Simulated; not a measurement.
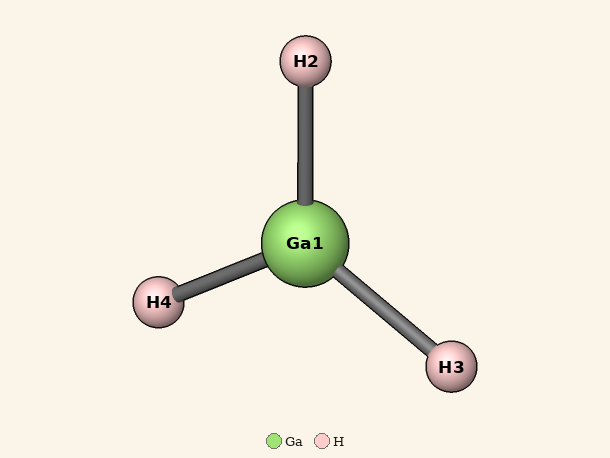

Sticks follow a distance rule. Harmonic vibrations computed with RKS PBE0-D4/def2-TZVP at a stationary point of the same level.

Minimum or transition state?

Answer. A minimum: no imaginary frequency, and the lowest mode lies at 724 cm⁻¹.

List the wavenumbers.

Answer. 6 modes: 724, 760, 760, 1978, 1979, 1979 cm⁻¹.

Timing: the PBE0-D4/def2-TZVP vibrational analysis behind this (4 atoms in its input) needed 4.7 s of wall time on 2 threads of Arm Neoverse V2. The host was shared, and the program was a development build.
